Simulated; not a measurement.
```sh
dft run in.yaml --threads 2 --pin off --events-out ev --progress --plain --max-ram 4352MiB
```

```yaml
crystal:
  periodic: [false, false, false]
  atoms:
    - {symbol: Al, position_ang: [0.793441, 0.362702, -1.462058]}
    - {symbol: C, position_ang: [-0.184034, -0.025355, 0.008222]}
    - {symbol: Si, position_ang: [0.818125, -0.138343, 1.368018]}
    - {symbol: H, position_ang: [-3.711938, -0.382219, -0.475766]}
    - {symbol: H, position_ang: [-2.974633, -0.308537, -0.370187]}
basis:
  gaussian: {orbitals: def2-TZVPP}
magnetization: {spin_polarized: true, initial_magnetization: 1}
hamiltonian: {xc: pbe0, dispersion: d4}
output: {orbitals: {seedname: orbitals}}
```

Describe the molecule in this file.

The species is CH2AlSi. Judged by distances it falls into 2 fragments: CAlSi, H2. This geometry has Cs symmetry. It is an open-shell species. All atoms lie on one plane. Coordination: 1 C bent.

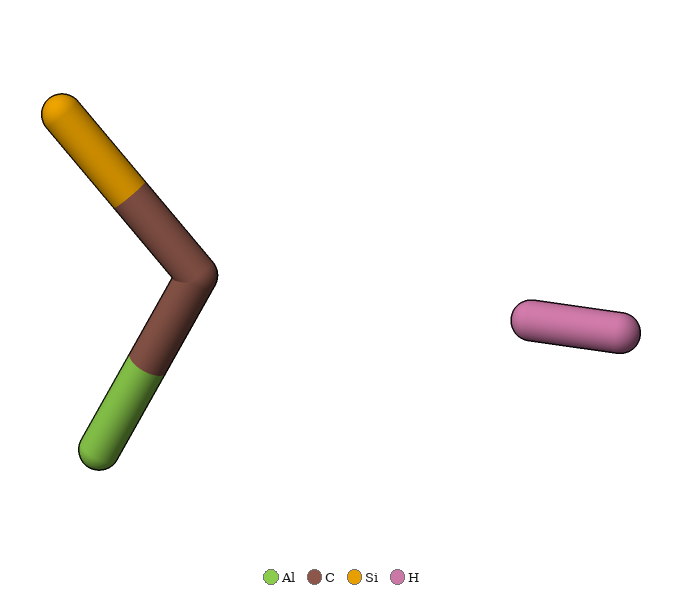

The PBE0-D4/def2-TZVPP run behind this (5 atoms in its input) took 4.8 s of wall time on 2 threads of Arm Neoverse V1. The host was shared, so the time is rough. The program was a development build.
